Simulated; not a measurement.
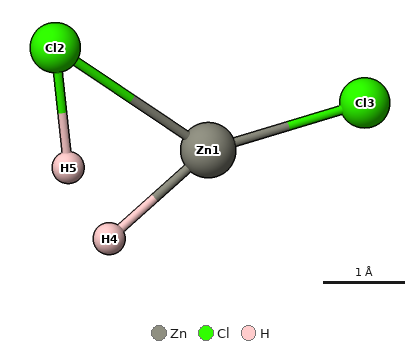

**Figure 1.** The structure as given in the input (ball-and-stick view, seen at a tilt; atoms are numbered from 1 in the order of the input). Sticks mark near contacts.

**Run report: ZnH₂Cl₂, molecular dynamics (part 1 of 5)**

ZnH₂Cl₂, computed with RKS B3LYP-D4/def2-TZVP.

It belongs to a series of runs on one base structure; here: dynamics from the highest image of the converged band. Figures and captions count atoms from 1; the log counts them from 0 in places.

Input file:
```yaml
crystal:
  periodic: [false, false, false]
  atoms:
    - { symbol: Zn, position_ang: [-0.631609, 0.0, -0.139903] }
    - { symbol: Cl, position_ang: [0.196125, -1.0e-06, 2.209236] }
    - { symbol: Cl, position_ang: [0.390456, 0.0, -1.988936] }
    - { symbol: H, position_ang: [-1.998849, 0.0, 0.817044] }
    - { symbol: H, position_ang: [-1.241023, 0.0, 1.605961] }
basis:
  gaussian: { orbitals: def2-TZVP }
hamiltonian:
  xc: b3lyp
  dispersion: d4
md:
  timestep: 0.5
  n_steps: 200
  ensemble: nve
  temperature: 100.0
  initial_velocities: maxwell_boltzmann
  seed: 4261
```

Run on 4 threads of Arm Neoverse V2, 24 GiB of memory available, shared host.

Launched with:
```bash
dft run input.yaml --threads 4 --pin off --max-ram 5120MiB --backend cpu --events-out ev --progress --plain --runs-dir out
```

What the program printed:
```
Engine: dft, aarch64-unknown-linux-gnu
Functional definition: B3LYP
  parameter a0 = 0.2
  parameter ax = 0.72
  parameter ac = 0.81
  exchange = (1 - a0 - ax)*slater_x + ax*b88_x + a0*exact_x
  correlation = (1 - ac)*vwn_rpa_c + ac*lyp_c
1139 factors; their error is unknown
mean field evaluation 1: about -73498.8579 eV, gradient 4.5e1 eV
mean field evaluation 2: about -73492.9077 eV, gradient 9.4e1 eV
mean field evaluation 4: about -73501.5330 eV, gradient 1.9e0 eV
mean field evaluation 8: about -73501.5366 eV, gradient 2.2e-2 eV
mean field evaluation 16: about -73501.6588 eV, gradient 3.8e-5 eV
mean field -73501.65877465 eV, -2701.1361387546 hartree, gradient 3.8e-5 eV, S^2 0.000000; 0 other end points of the search recorded, 0 dependent functions left out
the calculation of the forces begins
reference -73501.65902042 eV, -2701.1361477866 hartree; 33, 33 occupied and 101, 101 virtual orbitals, 1139 factors
md step     0: t =     0.00 fs  T =   100.0 K  F+E_penalty+E_count = -73501.82519844 eV  E_kin = 0.038778 eV  conserved = -73501.78642044 eV  (28 SCF iters)
these checks for a lower state are left out or cut short: starts, cluster_reference, orbital_swaps, neighbouring_geometries, increment
1139 factors; their error is unknown
mean field -73501.65863340 eV, -2701.1361335638 hartree, gradient 2.6e-5 eV, S^2 0.000000; 0 other end points of the search recorded, 0 dependent functions left out
the calculation of the forces begins
reference -73501.65887921 eV, -2701.1361425973 hartree; 33, 33 occupied and 101, 101 virtual orbitals, 1139 factors
md step     1: t =     0.50 fs  T =    99.8 K  F+E_penalty+E_count = -73501.82510362 eV  E_kin = 0.038684 eV  conserved = -73501.78642001 eV  (31 SCF iters)
[... from here on the SCF iterations and repeated set-up lines of each step are left out, up to the last step ...]
md step     2: t =     1.00 fs  T =    98.7 K  F+E_penalty+E_count = -73501.82468696 eV  E_kin = 0.038269 eV  conserved = -73501.78641796 eV  (32 SCF iters)
md step     3: t =     1.50 fs  T =    96.9 K  F+E_penalty+E_count = -73501.82398255 eV  E_kin = 0.037568 eV  conserved = -73501.78641440 eV  (31 SCF iters)
md step     4: t =     2.00 fs  T =    94.5 K  F+E_penalty+E_count = -73501.82304875 eV  E_kin = 0.036639 eV  conserved = -73501.78640947 eV  (31 SCF iters)
md step     5: t =     2.50 fs  T =    91.7 K  F+E_penalty+E_count = -73501.82196585 eV  E_kin = 0.035563 eV  conserved = -73501.78640334 eV  (31 SCF iters)
md step     6: t =     3.00 fs  T =    88.8 K  F+E_penalty+E_count = -73501.82083321 eV  E_kin = 0.034437 eV  conserved = -73501.78639626 eV  (31 SCF iters)
md step     7: t =     3.50 fs  T =    86.1 K  F+E_penalty+E_count = -73501.81976539 eV  E_kin = 0.033377 eV  conserved = -73501.78638847 eV  (31 SCF iters)
md step     8: t =     4.00 fs  T =    83.8 K  F+E_penalty+E_count = -73501.81888800 eV  E_kin = 0.032508 eV  conserved = -73501.78638030 eV  (31 SCF iters)
md step     9: t =     4.50 fs  T =    82.4 K  F+E_penalty+E_count = -73501.81833301 eV  E_kin = 0.031961 eV  conserved = -73501.78637202 eV  (31 SCF iters)
md step    10: t =     5.00 fs  T =    82.2 K  F+E_penalty+E_count = -73501.81823412 eV  E_kin = 0.031870 eV  conserved = -73501.78636399 eV  (31 SCF iters)
md step    11: t =     5.50 fs  T =    83.5 K  F+E_penalty+E_count = -73501.81872199 eV  E_kin = 0.032366 eV  conserved = -73501.78635648 eV  (32 SCF iters)
md step    12: t =     6.00 fs  T =    86.6 K  F+E_penalty+E_count = -73501.81991981 eV  E_kin = 0.033570 eV  conserved = -73501.78634986 eV  (31 SCF iters)
md step    13: t =     6.50 fs  T =    91.8 K  F+E_penalty+E_count = -73501.82193858 eV  E_kin = 0.035594 eV  conserved = -73501.78634433 eV  (31 SCF iters)
md step    14: t =     7.00 fs  T =    99.4 K  F+E_penalty+E_count = -73501.82487290 eV  E_kin = 0.038533 eV  conserved = -73501.78634036 eV  (31 SCF iters)
md step    15: t =     7.50 fs  T =   109.5 K  F+E_penalty+E_count = -73501.82879554 eV  E_kin = 0.042457 eV  conserved = -73501.78633837 eV  (31 SCF iters)
md step    16: t =     8.00 fs  T =   122.3 K  F+E_penalty+E_count = -73501.83375146 eV  E_kin = 0.047413 eV  conserved = -73501.78633895 eV  (31 SCF iters)
md step    17: t =     8.50 fs  T =   137.7 K  F+E_penalty+E_count = -73501.83975012 eV  E_kin = 0.053407 eV  conserved = -73501.78634283 eV  (31 SCF iters)
md step    18: t =     9.00 fs  T =   155.8 K  F+E_penalty+E_count = -73501.84675595 eV  E_kin = 0.060405 eV  conserved = -73501.78635085 eV  (28 SCF iters)
md step    19: t =     9.50 fs  T =   176.2 K  F+E_penalty+E_count = -73501.85467739 eV  E_kin = 0.068314 eV  conserved = -73501.78636387 eV  (31 SCF iters)
md step    20: t =    10.00 fs  T =   198.5 K  F+E_penalty+E_count = -73501.86335596 eV  E_kin = 0.076973 eV  conserved = -73501.78638257 eV  (31 SCF iters)
md step    21: t =    10.50 fs  T =   222.2 K  F+E_penalty+E_count = -73501.87255882 eV  E_kin = 0.086152 eV  conserved = -73501.78640699 eV  (31 SCF iters)
md step    22: t =    11.00 fs  T =   246.4 K  F+E_penalty+E_count = -73501.88198056 eV  E_kin = 0.095545 eV  conserved = -73501.78643602 eV  (31 SCF iters)
md step    23: t =    11.50 fs  T =   270.2 K  F+E_penalty+E_count = -73501.89126241 eV  E_kin = 0.104796 eV  conserved = -73501.78646674 eV  (31 SCF iters, 3 dispersion substeps)
md step    24: t =    12.00 fs  T =   292.8 K  F+E_penalty+E_count = -73501.90003705 eV  E_kin = 0.113543 eV  conserved = -73501.78649408 eV  (31 SCF iters, 3 dispersion substeps)
md step    25: t =    12.50 fs  T =   313.3 K  F+E_penalty+E_count = -73501.90800391 eV  E_kin = 0.121493 eV  conserved = -73501.78651138 eV  (30 SCF iters, 3 dispersion substeps)
md step    26: t =    13.00 fs  T =   331.4 K  F+E_penalty+E_count = -73501.91502769 eV  E_kin = 0.128517 eV  conserved = -73501.78651074 eV  (30 SCF iters, 3 dispersion substeps)
md step    27: t =    13.50 fs  T =   347.5 K  F+E_penalty+E_count = -73501.92124117 eV  E_kin = 0.134753 eV  conserved = -73501.78648768 eV  (30 SCF iters, 3 dispersion substeps)
md step    28: t =    14.00 fs  T =   362.7 K  F+E_penalty+E_count = -73501.92710383 eV  E_kin = 0.140660 eV  conserved = -73501.78644335 eV  (30 SCF iters, 3 dispersion substeps)
md step    29: t =    14.50 fs  T =   379.0 K  F+E_penalty+E_count = -73501.93336914 eV  E_kin = 0.146981 eV  conserved = -73501.78638785 eV  (31 SCF iters, 3 dispersion substeps)
md step    30: t =    15.00 fs  T =   398.6 K  F+E_penalty+E_count = -73501.94092237 eV  E_kin = 0.154583 eV  conserved = -73501.78633936 eV  (31 SCF iters, 3 dispersion substeps)
md step    31: t =    15.50 fs  T =   423.4 K  F+E_penalty+E_count = -73501.95050515 eV  E_kin = 0.164187 eV  conserved = -73501.78631854 eV  (31 SCF iters, 3 dispersion substeps)
md step    32: t =    16.00 fs  T =   454.0 K  F+E_penalty+E_count = -73501.96241086 eV  E_kin = 0.176071 eV  conserved = -73501.78633987 eV  (31 SCF iters, 3 dispersion substeps)
md step    33: t =    16.50 fs  T =   489.6 K  F+E_penalty+E_count = -73501.97627944 eV  E_kin = 0.189876 eV  conserved = -73501.78640388 eV  (31 SCF iters, 3 dispersion substeps)
md step    34: t =    17.00 fs  T =   527.6 K  F+E_penalty+E_count = -73501.99110237 eV  E_kin = 0.204607 eV  conserved = -73501.78649543 eV  (31 SCF iters, 3 dispersion substeps)
md step    35: t =    17.50 fs  T =   564.4 K  F+E_penalty+E_count = -73502.00546056 eV  E_kin = 0.218871 eV  conserved = -73501.78658933 eV  (30 SCF iters, 3 dispersion substeps)
md step    36: t =    18.00 fs  T =   596.3 K  F+E_penalty+E_count = -73502.01791222 eV  E_kin = 0.231252 eV  conserved = -73501.78665987 eV  (30 SCF iters, 3 dispersion substeps)
md step    37: t =    18.50 fs  T =   620.7 K  F+E_penalty+E_count = -73502.02738628 eV  E_kin = 0.240697 eV  conserved = -73501.78668976 eV  (26 SCF iters, 3 dispersion substeps)
md step    38: t =    19.00 fs  T =   636.4 K  F+E_penalty+E_count = -73502.03344977 eV  E_kin = 0.246776 eV  conserved = -73501.78667410 eV  (30 SCF iters, 3 dispersion substeps)
md step    39: t =    19.50 fs  T =   644.1 K  F+E_penalty+E_count = -73502.03638583 eV  E_kin = 0.249766 eV  conserved = -73501.78661956 eV  (30 SCF iters, 3 dispersion substeps)
md step    40: t =    20.00 fs  T =   646.1 K  F+E_penalty+E_count = -73502.03709215 eV  E_kin = 0.250552 eV  conserved = -73501.78654037 eV  (30 SCF iters, 3 dispersion substeps)
md step    41: t =    20.50 fs  T =   645.7 K  F+E_penalty+E_count = -73502.03685805 eV  E_kin = 0.250404 eV  conserved = -73501.78645400 eV  (30 SCF iters, 3 dispersion substeps)
md step    42: t =    21.00 fs  T =   646.5 K  F+E_penalty+E_count = -73502.03708817 eV  E_kin = 0.250711 eV  conserved = -73501.78637731 eV  (30 SCF iters, 3 dispersion substeps)
md step    43: t =    21.50 fs  T =   651.7 K  F+E_penalty+E_count = -73502.03903109 eV  E_kin = 0.252707 eV  conserved = -73501.78632449 eV  (30 SCF iters, 3 dispersion substeps)
md step    44: t =    22.00 fs  T =   663.4 K  F+E_penalty+E_count = -73502.04355002 eV  E_kin = 0.257244 eV  conserved = -73501.78630563 eV  (29 SCF iters, 3 dispersion substeps)
md step    45: t =    22.50 fs  T =   682.4 K  F+E_penalty+E_count = -73502.05095916 eV  E_kin = 0.264633 eV  conserved = -73501.78632574 eV  (29 SCF iters, 3 dispersion substeps)
md step    46: t =    23.00 fs  T =   708.0 K  F+E_penalty+E_count = -73502.06094272 eV  E_kin = 0.274559 eV  conserved = -73501.78638385 eV  (29 SCF iters, 3 dispersion substeps)
md step    47: t =    23.50 fs  T =   737.8 K  F+E_penalty+E_count = -73502.07257348 eV  E_kin = 0.286102 eV  conserved = -73501.78647158 eV  (29 SCF iters, 3 dispersion substeps)
md step    48: t =    24.00 fs  T =   768.2 K  F+E_penalty+E_count = -73502.08444939 eV  E_kin = 0.297877 eV  conserved = -73501.78657260 eV  (29 SCF iters, 3 dispersion substeps)
md step    49: t =    24.50 fs  T =   795.0 K  F+E_penalty+E_count = -73502.09495728 eV  E_kin = 0.308294 eV  conserved = -73501.78666295 eV  (30 SCF iters, 3 dispersion substeps)
md step    50: t =    25.00 fs  T =   814.7 K  F+E_penalty+E_count = -73502.10264995 eV  E_kin = 0.315935 eV  conserved = -73501.78671509 eV  (29 SCF iters, 3 dispersion substeps)
md step    51: t =    25.50 fs  T =   825.1 K  F+E_penalty+E_count = -73502.10667232 eV  E_kin = 0.319966 eV  conserved = -73501.78670596 eV  (30 SCF iters, 3 dispersion substeps)
md step    52: t =    26.00 fs  T =   826.5 K  F+E_penalty+E_count = -73502.10710997 eV  E_kin = 0.320482 eV  conserved = -73501.78662820 eV  (30 SCF iters, 3 dispersion substeps)
md step    53: t =    26.50 fs  T =   821.6 K  F+E_penalty+E_count = -73502.10509149 eV  E_kin = 0.318592 eV  conserved = -73501.78649980 eV  (30 SCF iters, 3 dispersion substeps)
md step    54: t =    27.00 fs  T =   815.3 K  F+E_penalty+E_count = -73502.10250908 eV  E_kin = 0.316145 eV  conserved = -73501.78636382 eV  (30 SCF iters, 3 dispersion substeps)
md step    55: t =    27.50 fs  T =   812.6 K  F+E_penalty+E_count = -73502.10136957 eV  E_kin = 0.315096 eV  conserved = -73501.78627367 eV  (26 SCF iters, 3 dispersion substeps)
md step    56: t =    28.00 fs  T =   816.8 K  F+E_penalty+E_count = -73502.10300172 eV  E_kin = 0.316734 eV  conserved = -73501.78626787 eV  (29 SCF iters, 3 dispersion substeps)
md step    57: t =    28.50 fs  T =   828.2 K  F+E_penalty+E_count = -73502.10749051 eV  E_kin = 0.321141 eV  conserved = -73501.78634915 eV  (29 SCF iters, 3 dispersion substeps)
md step    58: t =    29.00 fs  T =   843.7 K  F+E_penalty+E_count = -73502.11363897 eV  E_kin = 0.327156 eV  conserved = -73501.78648296 eV  (29 SCF iters, 3 dispersion substeps)
md step    59: t =    29.50 fs  T =   858.4 K  F+E_penalty+E_count = -73502.11948012 eV  E_kin = 0.332864 eV  conserved = -73501.78661617 eV  (29 SCF iters, 3 dispersion substeps)
md step    60: t =    30.00 fs  T =   867.4 K  F+E_penalty+E_count = -73502.12306887 eV  E_kin = 0.336366 eV  conserved = -73501.78670256 eV  (30 SCF iters, 3 dispersion substeps)
md step    61: t =    30.50 fs  T =   867.7 K  F+E_penalty+E_count = -73502.12317817 eV  E_kin = 0.336458 eV  conserved = -73501.78671987 eV  (30 SCF iters, 3 dispersion substeps)
md step    62: t =    31.00 fs  T =   858.7 K  F+E_penalty+E_count = -73502.11964289 eV  E_kin = 0.332971 eV  conserved = -73501.78667182 eV  (30 SCF iters, 3 dispersion substeps)
md step    63: t =    31.50 fs  T =   842.6 K  F+E_penalty+E_count = -73502.11330940 eV  E_kin = 0.326730 eV  conserved = -73501.78657988 eV  (29 SCF iters, 3 dispersion substeps)
md step    64: t =    32.00 fs  T =   823.2 K  F+E_penalty+E_count = -73502.10570882 eV  E_kin = 0.319237 eV  conserved = -73501.78647186 eV  (29 SCF iters, 3 dispersion substeps)
md step    65: t =    32.50 fs  T =   805.2 K  F+E_penalty+E_count = -73502.09862131 eV  E_kin = 0.312248 eV  conserved = -73501.78637354 eV  (29 SCF iters, 3 dispersion substeps)
md step    66: t =    33.00 fs  T =   792.6 K  F+E_penalty+E_count = -73502.09366312 eV  E_kin = 0.307359 eV  conserved = -73501.78630449 eV  (29 SCF iters, 3 dispersion substeps)
md step    67: t =    33.50 fs  T =   788.3 K  F+E_penalty+E_count = -73502.09196859 eV  E_kin = 0.305692 eV  conserved = -73501.78627670 eV  (30 SCF iters, 3 dispersion substeps)
md step    68: t =    34.00 fs  T =   793.5 K  F+E_penalty+E_count = -73502.09399200 eV  E_kin = 0.307697 eV  conserved = -73501.78629481 eV  (30 SCF iters, 3 dispersion substeps)
md step    69: t =    34.50 fs  T =   807.4 K  F+E_penalty+E_count = -73502.09943070 eV  E_kin = 0.313074 eV  conserved = -73501.78635641 eV  (30 SCF iters, 3 dispersion substeps)
md step    70: t =    35.00 fs  T =   827.3 K  F+E_penalty+E_count = -73502.10726770 eV  E_kin = 0.320816 eV  conserved = -73501.78645160 eV  (30 SCF iters, 3 dispersion substeps)
md step    71: t =    35.50 fs  T =   849.4 K  F+E_penalty+E_count = -73502.11593766 eV  E_kin = 0.329375 eV  conserved = -73501.78656285 eV  (30 SCF iters, 3 dispersion substeps)
md step    72: t =    36.00 fs  T =   868.9 K  F+E_penalty+E_count = -73502.12361957 eV  E_kin = 0.336955 eV  conserved = -73501.78666489 eV  (30 SCF iters, 3 dispersion substeps)
md step    73: t =    36.50 fs  T =   881.7 K  F+E_penalty+E_count = -73502.12864487 eV  E_kin = 0.341917 eV  conserved = -73501.78672822 eV  (26 SCF iters, 3 dispersion substeps)
md step    74: t =    37.00 fs  T =   885.1 K  F+E_penalty+E_count = -73502.12996337 eV  E_kin = 0.343237 eV  conserved = -73501.78672669 eV  (30 SCF iters, 3 dispersion substeps)
md step    75: t =    37.50 fs  T =   879.1 K  F+E_penalty+E_count = -73502.12754551 eV  E_kin = 0.340897 eV  conserved = -73501.78664892 eV  (30 SCF iters, 3 dispersion substeps)
md step    76: t =    38.00 fs  T =   866.6 K  F+E_penalty+E_count = -73502.12254467 eV  E_kin = 0.336035 eV  conserved = -73501.78650976 eV  (30 SCF iters, 3 dispersion substeps)
md step    77: t =    38.50 fs  T =   852.8 K  F+E_penalty+E_count = -73502.11705646 eV  E_kin = 0.330704 eV  conserved = -73501.78635252 eV  (30 SCF iters, 3 dispersion substeps)
md step    78: t =    39.00 fs  T =   843.8 K  F+E_penalty+E_count = -73502.11345039 eV  E_kin = 0.327214 eV  conserved = -73501.78623595 eV  (30 SCF iters, 3 dispersion substeps)
md step    79: t =    39.50 fs  T =   844.0 K  F+E_penalty+E_count = -73502.11348080 eV  E_kin = 0.327273 eV  conserved = -73501.78620745 eV  (30 SCF iters, 3 dispersion substeps)
md step    80: t =    40.00 fs  T =   854.3 K  F+E_penalty+E_count = -73502.11757512 eV  E_kin = 0.331297 eV  conserved = -73501.78627789 eV  (30 SCF iters, 3 dispersion substeps)
md step    81: t =    40.50 fs  T =   872.3 K  F+E_penalty+E_count = -73502.12466806 eV  E_kin = 0.338252 eV  conserved = -73501.78641560 eV  (29 SCF iters, 3 dispersion substeps)
md step    82: t =    41.00 fs  T =   892.5 K  F+E_penalty+E_count = -73502.13267071 eV  E_kin = 0.346107 eV  conserved = -73501.78656397 eV  (30 SCF iters, 3 dispersion substeps)
md step    83: t =    41.50 fs  T =   909.4 K  F+E_penalty+E_count = -73502.13931895 eV  E_kin = 0.352649 eV  conserved = -73501.78666986 eV  (30 SCF iters, 3 dispersion substeps)
md step    84: t =    42.00 fs  T =   918.8 K  F+E_penalty+E_count = -73502.14298427 eV  E_kin = 0.356280 eV  conserved = -73501.78670437 eV  (30 SCF iters, 3 dispersion substeps)
md step    85: t =    42.50 fs  T =   919.2 K  F+E_penalty+E_count = -73502.14312991 eV  E_kin = 0.356462 eV  conserved = -73501.78666744 eV  (30 SCF iters, 3 dispersion substeps)
md step    86: t =    43.00 fs  T =   912.2 K  F+E_penalty+E_count = -73502.14032995 eV  E_kin = 0.353750 eV  conserved = -73501.78657987 eV  (30 SCF iters, 3 dispersion substeps)
md step    87: t =    43.50 fs  T =   901.3 K  F+E_penalty+E_count = -73502.13596170 eV  E_kin = 0.349491 eV  conserved = -73501.78647092 eV  (30 SCF iters, 3 dispersion substeps)
md step    88: t =    44.00 fs  T =   890.7 K  F+E_penalty+E_count = -73502.13175266 eV  E_kin = 0.345384 eV  conserved = -73501.78636873 eV  (30 SCF iters, 3 dispersion substeps)
md step    89: t =    44.50 fs  T =   884.6 K  F+E_penalty+E_count = -73502.12933379 eV  E_kin = 0.343039 eV  conserved = -73501.78629501 eV  (30 SCF iters, 3 dispersion substeps)
md step    90: t =    45.00 fs  T =   886.1 K  F+E_penalty+E_count = -73502.12988706 eV  E_kin = 0.343624 eV  conserved = -73501.78626345 eV  (30 SCF iters, 3 dispersion substeps)
md step    91: t =    45.50 fs  T =   896.5 K  F+E_penalty+E_count = -73502.13391960 eV  E_kin = 0.347640 eV  conserved = -73501.78627985 eV  (27 SCF iters, 3 dispersion substeps)
md step    92: t =    46.00 fs  T =   915.0 K  F+E_penalty+E_count = -73502.14116907 eV  E_kin = 0.354827 eV  conserved = -73501.78634224 eV  (30 SCF iters, 3 dispersion substeps)
md step    93: t =    46.50 fs  T =   939.2 K  F+E_penalty+E_count = -73502.15063918 eV  E_kin = 0.364199 eV  conserved = -73501.78644057 eV  (30 SCF iters, 3 dispersion substeps)
md step    94: t =    47.00 fs  T =   965.0 K  F+E_penalty+E_count = -73502.16076963 eV  E_kin = 0.374213 eV  conserved = -73501.78655627 eV  (30 SCF iters, 3 dispersion substeps)
md step    95: t =    47.50 fs  T =   987.9 K  F+E_penalty+E_count = -73502.16974389 eV  E_kin = 0.383081 eV  conserved = -73501.78666264 eV  (30 SCF iters, 3 dispersion substeps)
md step    96: t =    48.00 fs  T =  1003.6 K  F+E_penalty+E_count = -73502.17591995 eV  E_kin = 0.389191 eV  conserved = -73501.78672848 eV  (30 SCF iters, 3 dispersion substeps)
md step    97: t =    48.50 fs  T =  1009.8 K  F+E_penalty+E_count = -73502.17831982 eV  E_kin = 0.391593 eV  conserved = -73501.78672636 eV  (30 SCF iters, 3 dispersion substeps)
md step    98: t =    49.00 fs  T =  1006.8 K  F+E_penalty+E_count = -73502.17704338 eV  E_kin = 0.390398 eV  conserved = -73501.78664540 eV  (30 SCF iters, 3 dispersion substeps)
md step    99: t =    49.50 fs  T =   997.8 K  F+E_penalty+E_count = -73502.17341380 eV  E_kin = 0.386911 eV  conserved = -73501.78650287 eV  (30 SCF iters, 3 dispersion substeps)
md step   100: t =    50.00 fs  T =   988.5 K  F+E_penalty+E_count = -73502.16968551 eV  E_kin = 0.383339 eV  conserved = -73501.78634612 eV  (30 SCF iters, 3 dispersion substeps)
md step   101: t =    50.50 fs  T =   985.3 K  F+E_penalty+E_count = -73502.16830242 eV  E_kin = 0.382065 eV  conserved = -73501.78623706 eV  (30 SCF iters, 3 dispersion substeps)
md step   102: t =    51.00 fs  T =   992.1 K  F+E_penalty+E_count = -73502.17095111 eV  E_kin = 0.384728 eV  conserved = -73501.78622286 eV  (30 SCF iters, 3 dispersion substeps)
md step   103: t =    51.50 fs  T =  1009.7 K  F+E_penalty+E_count = -73502.17784702 eV  E_kin = 0.391537 eV  conserved = -73501.78631015 eV  (30 SCF iters, 3 dispersion substeps)
md step   104: t =    52.00 fs  T =  1034.5 K  F+E_penalty+E_count = -73502.18763391 eV  E_kin = 0.401173 eV  conserved = -73501.78646106 eV  (30 SCF iters, 3 dispersion substeps)
md step   105: t =    52.50 fs  T =  1060.8 K  F+E_penalty+E_count = -73502.19795363 eV  E_kin = 0.411339 eV  conserved = -73501.78661437 eV  (30 SCF iters, 3 dispersion substeps)
md step   106: t =    53.00 fs  T =  1082.2 K  F+E_penalty+E_count = -73502.20637795 eV  E_kin = 0.419662 eV  conserved = -73501.78671594 eV  (30 SCF iters, 3 dispersion substeps)
md step   107: t =    53.50 fs  T =  1094.7 K  F+E_penalty+E_count = -73502.21124913 eV  E_kin = 0.424510 eV  conserved = -73501.78673932 eV  (30 SCF iters, 3 dispersion substeps)
md step   108: t =    54.00 fs  T =  1097.1 K  F+E_penalty+E_count = -73502.21211180 eV  E_kin = 0.425423 eV  conserved = -73501.78668850 eV  (30 SCF iters, 3 dispersion substeps)
```

The B3LYP-D4/def2-TZVP dynamics run behind this (5 atoms in its input) took 5.6 min (wall time) on 4 threads of Arm Neoverse V2. The machine was shared, so the time is rough. The program was a development build.
